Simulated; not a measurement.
Consider 1 ML Cr on W(110), 1 substrate layers, relaxed.

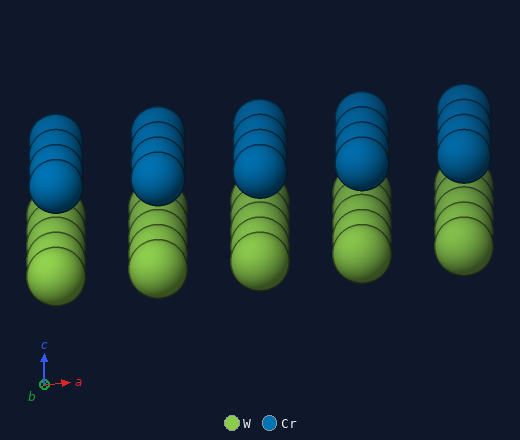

The structure (tungsten green, chromium blue). 2×4×1 cells are drawn. Some periodic images of atoms are drawn too.

The cell holds 4 atoms: 2 W and 2 Cr. Cell: a = 5.427 Å, b = 3.133 Å, c = 16.126 Å, α = 90.0°, β = 90.0°, γ = 54.7°. Relaxed from a cell built as: pseudomorphic film on a typed substrate lattice, hard-sphere layer spacings, unrelaxed, 14 A of vacuum. Vacuum lies along c.

```xyz
4
Lattice="3.1330 -4.4308 0.0000 3.1330 0.0000 0.0000 0.0000 0.0000 16.1262" Properties=species:S:1:pos:R:3
W     0.0000    0.0000    7.1616
W     1.5665   -2.2154    7.1616
Cr    1.5665    0.0000    8.9646
Cr    3.1330   -2.2154    8.9646
```

Level of theory: PBE; plane-wave spin-polarised DFT, collinear, PAW, exchange couplings from one run's states; PAW set soft_1. Settings: cutoff 420 eV, 7×14×1 k-mesh, Fermi-Dirac occupations, smearing width 0.15 eV, search for lower states off, 9×18×1 mesh for the sums, bands up to c56, strain -0.01, strain kind isotropic, PAW set soft 1, starting moments 0 0 1.3 -1.3 μB. Functional: PBE. Couplings at constrained moments. The program's own search for lower states was off in the run that this rests on.

Adiabatic magnons with no anisotropy gap and no damping.

**Question.** Predict the magnon branches.

Without anisotropy a common turn of all spins costs nothing, so the lowest branch starts at zero at Γ. It rises linearly in q, as in an antiferromagnet. The highest branch reaches 235 meV on this path, at X. No branch goes negative on this path.

Magnon branches along the path, in meV:

```
point  branch 1  branch 2
    Γ       0.0       0.0
    X     235.0     235.0
    S     205.9     205.9
    Y     177.3     177.3
    Γ       0.0       0.0
```

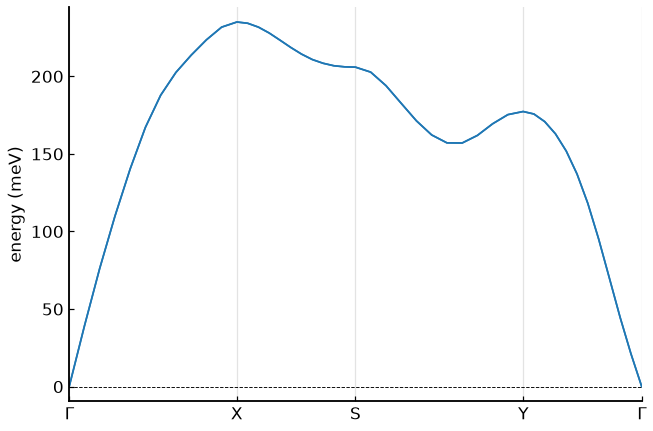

Magnon branches along the path.

[Logs and program files are shortened in this print: banners, set-up blocks, solver, clock and traceback lines can be left out without a mark of their own.]

The run (SCF, exchange couplings and bands, PBE, spin-polarised, CrW, 4 atoms, k-mesh 7×14×1, cutoff 420 eV) took 5.9 min on 4 threads of Arm Neoverse V1, shared host.

[Logs are printed without paths, hosts, clocks, repeated set-up lines and the standing remarks that a program may print on its own settings, such as how far it seeks lower states.]

[Hosts, paths, dates, database ids (printed as entryN), source tags and the programs' standing remarks are cut or masked in the printed files.]

[Where a cell is said to come from a database of computed structures, the database is the Materials Project.]
